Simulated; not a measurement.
# Simulated STM of Fe(110)-(2x1)-In surface alloy

What would an STM show on Fe(110)-(2x1)-In surface alloy at several biases?

Program: an electronic-structure code. Level of theory: plane-wave DFT, PBE, built-in PAW, in the first sound run; inputs show where later runs differ. Results are calculated unless marked as measured.

### 1. The starting structure

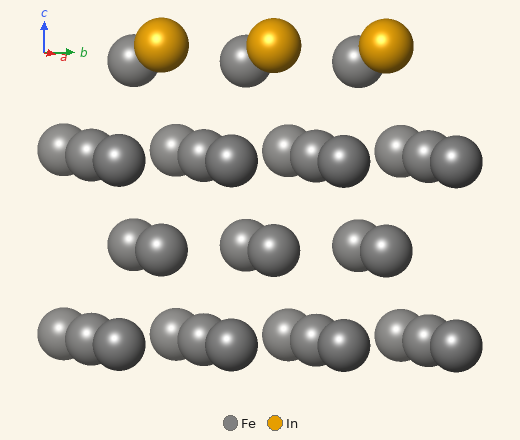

The starting structure, seen from the side, with the c axis up (iron grey, indium orange). 1×3×1 cells are drawn. Some periodic images of atoms are drawn too.

The cell holds 8 atoms: 7 Fe and 1 In. Its edges and angles: a = 4.971 Å, b = 2.485 Å, c = 23.548 Å, α = 90.0°, β = 90.0°, γ = 70.5°. Vacuum lies along c.

Coordinates:

```cif
data_structure
_symmetry_space_group_name_H-M 'P 1'
_symmetry_Int_Tables_number 1
_cell_length_a 4.9710
_cell_length_b 2.4855
_cell_length_c 23.5482
_cell_angle_alpha 90.000
_cell_angle_beta 90.000
_cell_angle_gamma 70.529
_cell_volume 274.31
loop_
_atom_site_label
_atom_site_type_symbol
_atom_site_fract_x
_atom_site_fract_y
_atom_site_fract_z
_atom_site_occupancy
Fe1 Fe 0.00000 0.00000 0.36096 1
Fe2 Fe 0.50000 0.00000 0.36096 1
Fe3 Fe 0.25000 0.50000 0.44714 1
Fe4 Fe 0.75000 0.50000 0.44714 1
Fe5 Fe 0.00000 0.00000 0.53332 1
Fe6 Fe 0.50000 0.00000 0.53332 1
Fe7 Fe 0.25000 0.50000 0.61950 1
In8 In 0.75000 0.50000 0.63904 1
```

### 2. Relaxing the slab

The structure is relaxed first, because levels and dipoles at a surface follow the positions of the outer atoms.

Contents of input.yaml:

```yaml
crystal:
  lattice:
    - [4.9709858177, 0.0, 0.0]
    - [0.8284976363, 2.3433451873, 0.0]
    - [0.0, 0.0, 23.548189386]
  atoms:
    - { symbol: Fe, position: [0.0, 0.0, 0.3609619347], spin: 2.5 }
    - { symbol: Fe, position: [0.5, 0.0, 0.3609619347], spin: 2.5 }
    - { symbol: Fe, position: [0.25, 0.5, 0.447142508], spin: 2.5 }
    - { symbol: Fe, position: [0.75, 0.5, 0.447142508], spin: 2.5 }
    - { symbol: Fe, position: [0.0, 0.0, 0.5333230814], spin: 2.5 }
    - { symbol: Fe, position: [0.5, 0.0, 0.5333230814], spin: 2.5 }
    - { symbol: Fe, position: [0.25, 0.5, 0.6195036547], spin: 2.5 }
    - { symbol: In, position: [0.75, 0.5, 0.6390380653] }
magnetization:
  spin_polarized: true
kpoints:
  mp_grid: { grid: [6, 12, 1] }
hamiltonian:
  xc: pbe
scf:
  occupations: { method: fermi_dirac, width: 0.1 }
  convergence: { dr2_threshold: 1.0e-08 }
efield:
  axis: 3
  dipole_correction: true
  ramp_position: 0.97
  ramp_width: 0.06
relax:
  f_tol: 0.015
  max_steps: 90
  constraints: [{ sites: [0, 1, 2, 3] }]
output:
  write_potential: true
  write_density: true
  volumetric_format: npy
```

On the command line:

```sh
$ dft run input.yaml --threads 4 --pin off --max-ram 6144MiB --backend cpu --events-out ev --progress --plain --runs-dir out
```

Numbers of over 12 decimals in the logs are rounded to 6 here.

Log:

```text
Engine: dft, aarch64-unknown-linux-gnu
Pseudopotentials: kind: paw
Pseudopotential: Fe, paw, valence charge 16, recommended cutoff 420 eV (normal), Fe.paw
Pseudopotential: In, paw, valence charge 13, recommended cutoff 420 eV (normal), In.paw
Functional definition: PBE
  parameter kappa = 0.804
  parameter beta = 0.066725
  exchange = pbe_x(kappa = kappa, mu = beta*pi^2/3)
  correlation = pbe_c(beta = beta)
Crystal: 8 atoms, lattice volume = 274.307 Å³
Basis set: ecut = 420 eV, 5377 PW (Γ), exchange–correlation on 72×36×320 points (8 copies of the dense FFT grid, shifted against one another)
Bands: 86, of which v1, the nominal top of the filled ones, is band 63 counted from 1 (62 counted from 0)
Symmetry: 2 space group operations
k-points: 38 of 72
Non-local potential: Fe, projectors of the file, l = 0: 3, l = 1: 2, l = 2: 3, l = 3: 1
Non-local potential: In, projectors of the file, l = 0: 2, l = 1: 2, l = 2: 2, l = 3: 2
PAW form: soft (Blöchl's): semilocal exchange-correlation on the pseudo side does not see the compensation charge
PAW one-centre angular grid: Fe, 590 points (default); XC on 64 Gauss nodes
PAW one-centre angular grid: In, 590 points (default); XC on 64 Gauss nodes
Initial density: superposition of atomic densities (neutral atoms: chi_scale 0, normalization atom)
Starting moments: Σ|m| = 17.5 μB on 7 of 8 sites
Initial wavefunctions: pseudopotential atomic-orbital guess
Functional: x = pbe(κ = 0.804, μ = 0.219515), c = pbe(β = 0.066725)
SCF iter   1: F=—  HF=-36956.124212 eV  |F-HF|=—  |Δ(HF+E_count)|=         —  Δρ=3.76e-2 (↑1.42e-2 ↓3.76e-2)  dr2=1.69e1  dr2_m=7.96e-1  M=16.799 μB ∫|m|=17.147 μB  β_m=1.00  ethr=3.10e-3  p=-0.000 e·Å  D=-3.04e-6 V/Å  ΔV_dip=0.00 eV  dr2_dipole=2.37e-1  V_vac-E_F(+/−)=7.46/7.46 eV  ⟨swp⟩=10.5  Hψ=34640  notcnv=0  defer=157
Mixer restart at iter 1: flushing history
efield: sawtooth ramp at fractional position 0.9700 (set: `efield.ramp_position`, or a place that a band, a saddle search or an elastic batch's reference lends), width 0.0600; the density the first Hamiltonian is built on has a dipole p = -0.000 e·Å; the dipole correction subtracts the counter field D = -3.04e-6 V/Å, which shifts the + side's vacuum level by +0.00 eV against the − side's; the planar-averaged density in the ramp window peaks in size at 1.2e-5 e/Å³
preconditioner: auto → LDOS  [metal: Δε(μ)=0.005 eV  Ē_g=8.143 eV  σ=0.100 eV  W_gap=0.01  n_scr=46 (ndim 8)  ℏωp=18.6 eV  f_vac=0.569  D(μ)=8.72/eV (n_scr^D=46)]
spin=Collinear: LDOS preconditioning applied to the charge; magnetization (m = ρ↑ − ρ↓) channel mixes plain (no charge-response kernel on spin).
SCF iter   2: F=—  HF=-36954.201431 eV  |F-HF|=—  |Δ(HF+E_count)|=    1.92e0  Δρ=1.21e-2 (↑1.21e-2 ↓8.84e-3)  dr2=2.54e0  dr2_m=1.21e-1  M=16.800 μB ∫|m|=17.537 μB  β_m=0.35  ethr=3.10e-3  p=0.024 e·Å  D=1.60e-2 V/Å  ΔV_dip=-0.38 eV  dr2_dipole=3.57e-2  V_vac-E_F(+/−)=6.07/6.44 eV  ⟨swp⟩=3.0  Hψ=12211  notcnv=0  defer=468
density mixer auto → msr1: a metal under ldos (density of states about μ 2.39 of a free-electron gas's, 46 screened modes)
SCF iter   3: F=—  HF=-36956.126499 eV  |F-HF|=—  |Δ(HF+E_count)|=    1.93e0  Δρ=5.74e-3 (↑5.74e-3 ↓4.27e-3)  dr2=2.50e-1  dr2_m=2.56e-2  M=16.715 μB ∫|m|=17.608 μB  β_m=0.44  ethr=2.03e-3  p=0.043 e·Å  D=2.85e-2 V/Å  ΔV_dip=-0.67 eV  dr2_dipole=7.72e-5  V_vac-E_F(+/−)=5.05/5.72 eV  ⟨swp⟩=3.1  Hψ=9901  notcnv=0  defer=469
SCF iter   4: F=—  HF=-36957.396467 eV  |F-HF|=—  |Δ(HF+E_count)|=         —  Δρ=7.75e-3 (↑7.75e-3 ↓4.99e-3)  dr2=1.35e-1  dr2_m=9.02e-2  M=17.093 μB ∫|m|=18.048 μB  β_m=0.44  ethr=2.00e-4  p=0.053 e·Å  D=3.48e-2 V/Å  ΔV_dip=-0.82 eV  dr2_dipole=4.13e-2  V_vac-E_F(+/−)=4.38/5.20 eV  ⟨swp⟩=3.2  Hψ=12134  notcnv=0  defer=430
SCF iter   5: F=—  HF=-36957.695208 eV  |F-HF|=—  |Δ(HF+E_count)|=   2.99e-1  Δρ=4.22e-3 (↑4.22e-3 ↓3.31e-3)  dr2=4.04e-2  dr2_m=3.19e-2  M=17.108 μB ∫|m|=18.068 μB  β_m=0.72  ethr=1.08e-4  p=0.049 e·Å  D=3.27e-2 V/Å  ΔV_dip=-0.77 eV  dr2_dipole=1.38e-2  V_vac-E_F(+/−)=4.27/5.03 eV  ⟨swp⟩=2.1  Hψ=10342  notcnv=0  defer=441
SCF iter   6: F=—  HF=-36957.810001 eV  |F-HF|=—  |Δ(HF+E_count)|=   1.15e-1  Δρ=1.80e-3 (↑1.80e-3 ↓5.34e-4)  dr2=1.21e-2  dr2_m=2.45e-3  M=17.162 μB ∫|m|=18.135 μB  β_m=0.70  ethr=3.23e-5  p=0.040 e·Å  D=2.65e-2 V/Å  ΔV_dip=-0.62 eV  dr2_dipole=2.73e-3  V_vac-E_F(+/−)=4.21/4.84 eV  ⟨swp⟩=2.7  Hψ=13071  notcnv=0  defer=440
SCF iter   7: F=—  HF=-36957.808047 eV  |F-HF|=—  |Δ(HF+E_count)|=   1.95e-3  Δρ=8.28e-4 (↑8.28e-4 ↓3.78e-4)  dr2=2.92e-3  dr2_m=2.70e-4  M=17.146 μB ∫|m|=18.127 μB  β_m=0.65  ethr=9.66e-6  p=0.036 e·Å  D=2.41e-2 V/Å  ΔV_dip=-0.57 eV  dr2_dipole=1.92e-4  V_vac-E_F(+/−)=4.21/4.78 eV  ⟨swp⟩=2.1  Hψ=12163  notcnv=0  defer=440
SCF iter   8: F=—  HF=-36957.808001 eV  |F-HF|=—  |Δ(HF+E_count)|=   4.61e-5  Δρ=1.90e-4 (↑1.90e-4 ↓1.37e-4)  dr2=2.40e-4  dr2_m=1.79e-5  M=17.148 μB ∫|m|=18.132 μB  β_m=0.66  ethr=2.33e-6  p=0.035 e·Å  D=2.32e-2 V/Å  ΔV_dip=-0.55 eV  dr2_dipole=8.89e-6  V_vac-E_F(+/−)=4.22/4.76 eV  ⟨swp⟩=3.1  Hψ=12103  notcnv=0  defer=438
SCF iter   9: F=—  HF=-36957.808131 eV  |F-HF|=—  |Δ(HF+E_count)|=   1.30e-4  Δρ=7.19e-5 (↑7.19e-5 ↓6.84e-5)  dr2=4.61e-5  dr2_m=4.29e-6  M=17.149 μB ∫|m|=18.135 μB  β_m=0.64  ethr=1.92e-7  p=0.035 e·Å  D=2.30e-2 V/Å  ΔV_dip=-0.54 eV  dr2_dipole=5.81e-7  V_vac-E_F(+/−)=4.22/4.76 eV  ⟨swp⟩=2.3  Hψ=10626  notcnv=0  defer=438
SCF iter  10: F=—  HF=-36957.808152 eV  |F-HF|=—  |Δ(HF+E_count)|=   2.09e-5  Δρ=3.90e-5 (↑3.90e-5 ↓2.62e-5)  dr2=4.64e-6  dr2_m=1.63e-6  M=17.149 μB ∫|m|=18.136 μB  β_m=0.78  ethr=3.69e-8  p=0.034 e·Å  D=2.27e-2 V/Å  ΔV_dip=-0.53 eV  dr2_dipole=7.10e-11  V_vac-E_F(+/−)=4.22/4.75 eV  ⟨swp⟩=2.1  Hψ=9247  notcnv=0  defer=438
SCF iter  11: F=—  HF=-36957.808156 eV  |F-HF|=—  |Δ(HF+E_count)|=   4.83e-6  Δρ=2.01e-5 (↑2.01e-5 ↓1.13e-5)  dr2=3.39e-6  dr2_m=1.24e-7  M=17.150 μB ∫|m|=18.136 μB  β_m=0.67  ethr=3.71e-9  p=0.034 e·Å  D=2.25e-2 V/Å  ΔV_dip=-0.53 eV  dr2_dipole=4.54e-7  V_vac-E_F(+/−)=4.22/4.75 eV  ⟨swp⟩=2.8  Hψ=12105  notcnv=0  defer=440
SCF iter  12: F=—  HF=-36957.808156 eV  |F-HF|=—  |Δ(HF+E_count)|=   4.97e-7  Δρ=9.46e-6 (↑9.46e-6 ↓5.70e-6)  dr2=7.83e-7  dr2_m=3.27e-8  M=17.150 μB ∫|m|=18.136 μB  β_m=0.58  ethr=2.72e-9  p=0.034 e·Å  D=2.25e-2 V/Å  ΔV_dip=-0.53 eV  dr2_dipole=1.36e-7  V_vac-E_F(+/−)=4.22/4.75 eV  ⟨swp⟩=2.0  Hψ=10537  notcnv=0  defer=440
[...]
SCF iter   2: F=—  HF=-36957.913935 eV  |F-HF|=—  |Δ(HF+E_count)|=   1.07e-4  Δρ=1.29e-4 (↑1.27e-4 ↓1.29e-4)  dr2=7.97e-5  dr2_m=7.19e-7  M=17.026 μB ∫|m|=17.979 μB  β_m=0.37  ethr=3.12e-7  p=0.042 e·Å  D=2.77e-2 V/Å  ΔV_dip=-0.65 eV  dr2_dipole=1.12e-6  V_vac-E_F(+/−)=4.09/4.75 eV  ⟨swp⟩=2.2  Hψ=9053  notcnv=0  defer=439
density mixer auto → msr1: a metal under ldos (density of states about μ 2.27 of a free-electron gas's, 46 screened modes)
SCF iter   3: F=—  HF=-36957.913942 eV  |F-HF|=—  |Δ(HF+E_count)|=   6.97e-6  Δρ=7.52e-5 (↑7.52e-5 ↓6.80e-5)  dr2=2.47e-5  dr2_m=2.73e-6  M=17.026 μB ∫|m|=17.979 μB  β_m=0.63  ethr=6.37e-8  p=0.042 e·Å  D=2.76e-2 V/Å  ΔV_dip=-0.65 eV  dr2_dipole=1.57e-6  V_vac-E_F(+/−)=4.10/4.74 eV  ⟨swp⟩=2.0  Hψ=8912  notcnv=0  defer=439
SCF iter   4: F=—  HF=-36957.913961 eV  |F-HF|=—  |Δ(HF+E_count)|=   1.98e-5  Δρ=2.28e-5 (↑2.28e-5 ↓2.02e-5)  dr2=5.15e-6  dr2_m=3.69e-7  M=17.025 μB ∫|m|=17.978 μB  β_m=0.71  ethr=1.98e-8  p=0.041 e·Å  D=2.74e-2 V/Å  ΔV_dip=-0.64 eV  dr2_dipole=9.04e-7  V_vac-E_F(+/−)=4.10/4.74 eV  ⟨swp⟩=2.1  Hψ=9126  notcnv=0  defer=439
SCF iter   5: F=—  HF=-36957.913965 eV  |F-HF|=—  |Δ(HF+E_count)|=   3.49e-6  Δρ=3.88e-5 (↑3.88e-5 ↓1.51e-5)  dr2=4.29e-6  dr2_m=1.02e-6  M=17.026 μB ∫|m|=17.979 μB  β_m=0.57  ethr=4.12e-9  p=0.041 e·Å  D=2.73e-2 V/Å  ΔV_dip=-0.64 eV  dr2_dipole=5.89e-9  V_vac-E_F(+/−)=4.10/4.74 eV  ⟨swp⟩=2.4  Hψ=11327  notcnv=0  defer=439
SCF iter   6: F=—  HF=-36957.913964 eV  |F-HF|=—  |Δ(HF+E_count)|=   9.93e-7  Δρ=1.04e-5 (↑1.04e-5 ↓8.46e-6)  dr2=6.80e-8  dr2_m=1.98e-7  M=17.025 μB ∫|m|=17.978 μB  β_m=0.71  ethr=3.43e-9  p=0.041 e·Å  D=2.73e-2 V/Å  ΔV_dip=-0.64 eV  dr2_dipole=4.89e-9  V_vac-E_F(+/−)=4.10/4.74 eV  ⟨swp⟩=3.1  Hψ=12777  notcnv=0  defer=439
SCF iter   7: F=—  HF=-36957.913964 eV  |F-HF|=—  |Δ(HF+E_count)|=   1.29e-7  Δρ=5.25e-6 (↑5.25e-6 ↓2.44e-6)  dr2=1.06e-7  dr2_m=1.73e-8  M=17.025 μB ∫|m|=17.978 μB  β_m=0.64  ethr=5.44e-11  p=0.041 e·Å  D=2.73e-2 V/Å  ΔV_dip=-0.64 eV  dr2_dipole=1.14e-10  V_vac-E_F(+/−)=4.10/4.75 eV  ⟨swp⟩=2.6  Hψ=12144  notcnv=0  defer=439
SCF iter   8: F=—  HF=-36957.913964 eV  |F-HF|=—  |Δ(HF+E_count)|=   2.62e-9  Δρ=1.08e-6 (↑1.08e-6 ↓9.93e-7)  dr2=1.18e-8  dr2_m=1.16e-9  M=17.025 μB ∫|m|=17.978 μB  β_m=0.62  ethr=5.44e-11  p=0.041 e·Å  D=2.73e-2 V/Å  ΔV_dip=-0.64 eV  dr2_dipole=3.89e-10  V_vac-E_F(+/−)=4.10/4.75 eV  ⟨swp⟩=2.0  Hψ=10997  notcnv=0  defer=439
SCF iter   9: F=—  HF=-36957.913964 eV  |F-HF|=—  |Δ(HF+E_count)|=   1.03e-8  Δρ=7.01e-7 (↑7.01e-7 ↓3.35e-7)  dr2=1.62e-9  dr2_m=4.47e-10  M=17.025 μB ∫|m|=17.978 μB  β_m=0.60  ethr=9.41e-12  p=0.041 e·Å  D=2.73e-2 V/Å  ΔV_dip=-0.64 eV  dr2_dipole=8.27e-12  V_vac-E_F(+/−)=4.10/4.75 eV  ⟨swp⟩=3.2  Hψ=12908  notcnv=0  defer=439
SCF iter  10: F=—  HF=-36957.913964 eV  |F-HF|=—  |Δ(HF+E_count)|=   4.27e-9  Δρ=2.05e-7 (↑2.05e-7 ↓1.72e-7)  dr2=1.46e-9  dr2_m=2.97e-11  M=17.025 μB ∫|m|=17.978 μB  β_m=0.55  ethr=1.30e-12  p=0.041 e·Å  D=2.73e-2 V/Å  ΔV_dip=-0.64 eV  dr2_dipole=5.45e-10  V_vac-E_F(+/−)=4.10/4.75 eV  ⟨swp⟩=2.8  Hψ=11917  notcnv=0  defer=439
SCF iter  11: F=-36957.913964 eV  HF=-36957.913964 eV  |F-HF|=6.25e-9  |Δ(HF+E_count)|=   1.56e-9  Δρ=7.71e-7 (↑2.95e-7 ↓7.71e-7)  dr2=6.01e-9  dr2_m=2.24e-10  M=17.025 μB ∫|m|=17.978 μB  ethr=1.17e-12  p=0.041 e·Å  D=2.73e-2 V/Å  ΔV_dip=-0.64 eV  dr2_dipole=7.89e-10  V_vac-E_F(+/−)=4.10/4.75 eV  ⟨swp⟩=6.1  Hψ=31508  notcnv=0
SCF 5 converged in 11 iterations: F = -36957.913964 eV  dr2 = 6.01e-9
relax step   5: F+E_penalty+E_count = -36957.91396407 eV  Δ(F+E_penalty+E_count) = -5.845e-4 eV  max|allowed force component| = 3.122e-3 eV/Å  Δτ_max = 0.0211 Å  (11 SCF iters, accepted)
NSCF: frozen V_eff on 38 k-points
the band table was solved once a step of the walk had ended and its energy, with any forces and stress, was formed, with the checks that follow a solve (35078 applications of the Hamiltonian). They found nothing against the state; the energy, forces and stress were not computed again (output.eigenvalues in the input reference)
WARN: The output density's exchange-correlation potential varies sharply where the density is thin. Do not read a vacuum level from v_tot or v_xc, or from such a field of the output density. On a cell that repeats whose density bears no net charge and no dipole along the vacuum's axis use v_es (v_loc + v_h of the components); under efield.dipole_correction with no amplitude use v_es + v_field, which holds any externa [...]
SCF converged after 11 iterations
Magnetization: 17.0251 μB (71.0125 up, 53.9875 down)
Absolute magnetization: 17.9842 μB (∫|ρ↑−ρ↓|, with the PAW one-centre terms)
Spin contamination: 0.3829 ħ² per cell (⟨S²⟩ above its minimum at these occupations)
Per-site moments (μB) at R_I (Å): [(2.655075, 1.025266), (2.655075, 1.025266), (2.453692, 1.025266), (2.410647, 1.012124), (2.345572, 0.980472), (2.345572, 0.980472), (2.275444, 0.980472), (-0.030184, 1.025266)]
Free energy (F): -36957.913964 eV
Harris-Foulkes:  -36957.913964 eV  (|F-HF|=6.25e-9)
Internal energy: -36957.663368 eV  (E = F + TS)
E sigma→0 (E₀):  -36957.788666 eV
Entropy (-TS):   -0.250596 eV (-31.325 meV/atom)
Fermi energy:    3.686404 eV
Dipole field:    D = 0.027377 V/Å  (p = 0.041502 e·Å, saw-weighted, corrected)
Work function:   Φ+ = 4.1007 eV   Φ− = 4.7455 eV
Levels:          The Fermi level and band energies are counted from a zero that moves with the ramp; work functions are not
--- Per-component energies (eV) ---
  E_band       = -3247.184935
  E_kinetic    = 2689.910182
  E_local      = -222146.660153  (includes V_loc(G=0)·N_el)
  E_nonlocal   = 1912.016368
  E_hartree    = 108931.147812
  E_xc         = -1035.287278
  E_vxc        = -1154.672490  (∫ρ·V_xc dr)
  E_paw        = -13728.341060  (= ΣΔE_a)
  E_vpaw       = -2410.984886  (= ΣTr[D̂ρ^β])
  E_aug_tail   = 0.005810  (compensation charges beyond the density's cutoff)
  E_efield     = 0.000568  (sawtooth field / dipole correction)
  E_vefield    = 0.916025  (∫n·V_field dr)
  E_ewald      = 86419.544382
  E_smearing   = -0.250596  (= −TS)
  E_closure    = 0.000000  (closes the sum)
  Σ components = -36957.913964   (vs F -36957.913964, Δ=0.00e0)
--- Forces (eV/Å), atoms counted from 1 ---
  atom   1  Fe    -0.01499791    -0.00266355     0.22643484
  atom   2  Fe     0.01499791     0.00266355     0.22643484
  atom   3  Fe    -0.00000000    -0.00000000    -0.19512569
  atom   4  Fe    -0.00000000     0.00000000    -0.25676650
  atom   5  Fe    -0.00235891    -0.00128993     0.00058615
  atom   6  Fe     0.00235891     0.00128993     0.00058615
  atom   7  Fe    -0.00000000     0.00000000    -0.00312223
  atom   8  In     0.00000000     0.00000000     0.00094781
  max |Σ_I F_I| component: 2.46e-5 eV/Å
--- Band table (eV; the first three rows and the last of 76) ---
  k-point 0 ↑: bands = [... 59 lower, 2.4532, 2.5060, 2.5162, 2.5411, 2.5438, 2.5859, 2.6500, 2.7547, ... 19 higher]
  k-point 1 ↑: bands = [... 59 lower, 2.3625, 2.3897, 2.4401, 2.5020, 2.5130, 2.5435, 2.6143, 2.6238, ... 19 higher]
  k-point 2 ↑: bands = [... 59 lower, 2.2550, 2.2926, 2.3942, 2.4747, 2.5002, 2.5484, 2.5803, 2.6640, ... 19 higher]
  k-point 37 ↓: bands = [... 59 lower, 4.9180, 4.9975, 5.1395, 5.2298, 5.3554, 5.6636, 5.7051, 5.9208, ... 19 higher]
--- Relaxed structure (5 steps of the walk, 5 accepted, 0 SCFs on fresh bases) ---
  F+E_penalty+E_count = -36957.91396407 eV   max|allowed force component| = 3.122e-3 eV/Å
  atoms:
    - { symbol: Fe, position: [0.0, 0.0, 0.360962] }
    - { symbol: Fe, position: [0.5, 0.0, 0.360962] }
    - { symbol: Fe, position: [0.25, 0.500000, 0.447142508] }
    - { symbol: Fe, position: [0.75, 0.500000, 0.447142508] }
    - { symbol: Fe, position: [-0.00386194, 0.018426, 0.532782] }
    - { symbol: Fe, position: [0.503862, -0.018426, 0.532782] }
    - { symbol: Fe, position: [0.25, 0.500000, 0.612011] }
    - { symbol: In, position: [0.75, 0.500000, 0.644641] }
```

The job ended after 6.3 min (4 threads of Arm Neoverse V1, shared host; peak memory 1.6 GiB).

The steps of the relaxation:

```
step  energy less that of the first step (eV)  largest force component (eV/Å)
   1                                   0.0000                          0.8721
   2                                  -0.0748                          0.5352
   3                                  -0.1003                          0.2431
   4                                  -0.1052                          0.0493
   5                                  -0.1058                          0.0031
```

Forces are held to the 2 operations that the run works with; a distortion that breaks them can't arise in this run.

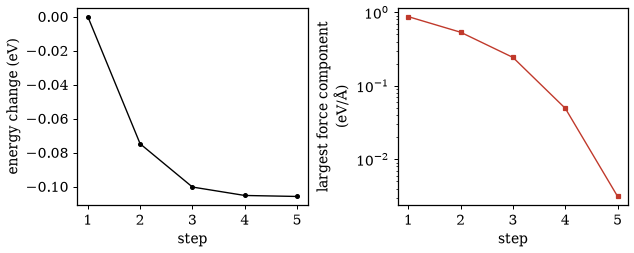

Energy and largest force along the relaxation.

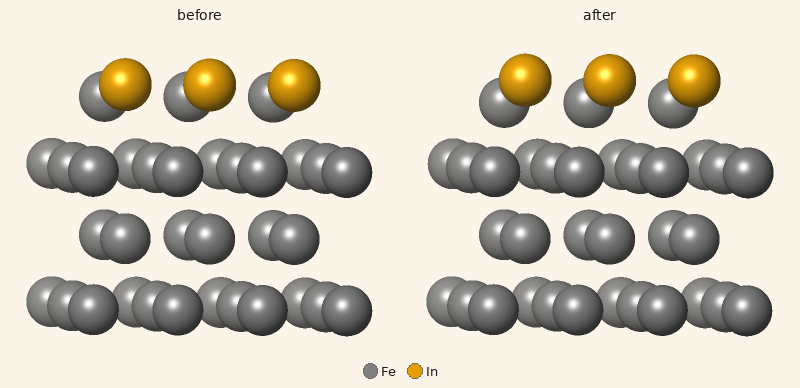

The structure before and after the relaxation, drawn at the same scale.

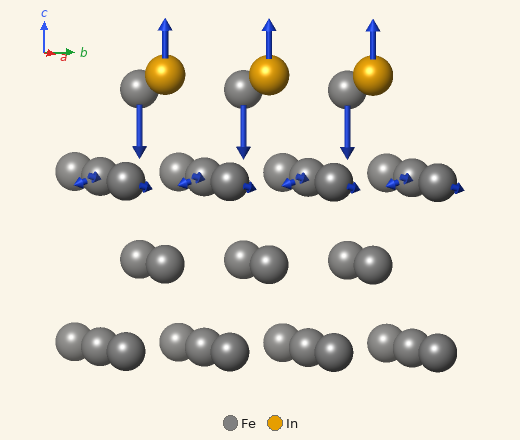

Displacements in the relaxation, exaggerated; the longest in the cell stands for 0.18 Å. 1×3×1 cells are drawn. Some periodic images of atoms are drawn too.

The atoms that moved most (Å):

```
atom      dx      dy      dz  length
 Fe7   0.000   0.000  -0.176   0.176
 In8   0.000   0.000   0.132   0.132
 Fe6   0.004  -0.043  -0.013   0.045
 Fe5  -0.004   0.043  -0.013   0.045
```

Numbers from this step:

* energy at zero smearing: -36957.7887 eV
* total moment: 17.03 μB
* site moments: 2.655, 2.655, 2.454, 2.411, 2.346, 2.346, 2.275, -0.03018 μB
* work function, upper face: 4.101 eV
* work function, lower face: 4.745 eV
* dipole along the normal: 0.04150 e·Å
* step between the vacuum levels: -0.6447 eV

Site moment by atom:

```
atom  site moment (μB)
 Fe1              2.66
 Fe2              2.66
 Fe3              2.45
 Fe4              2.41
 Fe5              2.35
 Fe6              2.35
 Fe7              2.28
 In8             -0.03
```

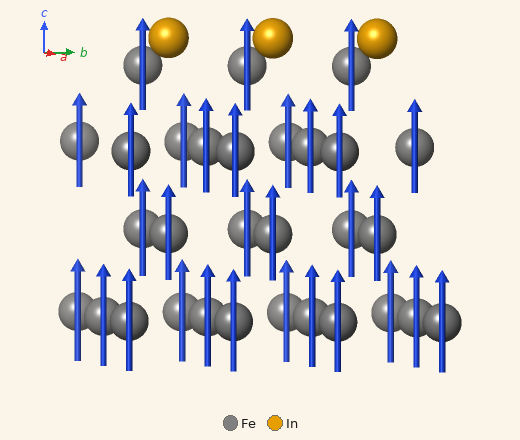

Site moment as arrows, the longest 2.66 μB. Up and down stand for the sign. Arrows give size and sign along the axis of quantisation, drawn up and down the page. 1×3×1 cells are drawn. Some periodic images of atoms are drawn too.

The relaxation took 5 steps and lowered the energy by 0.11 eV; the largest force on the free atoms ends at 0.0031 eV/Å.

The work function of the upper face is 4.10 eV.

(Continued in part 2 of 3.)

[Logs are printed without paths, hosts, clocks, repeated set-up lines and the standing remarks that a program may print on its own settings, such as how far it seeks lower states.]

[Hosts, paths, dates, database ids (printed as entryN), source tags and the programs' standing remarks are cut or masked in the printed files.]
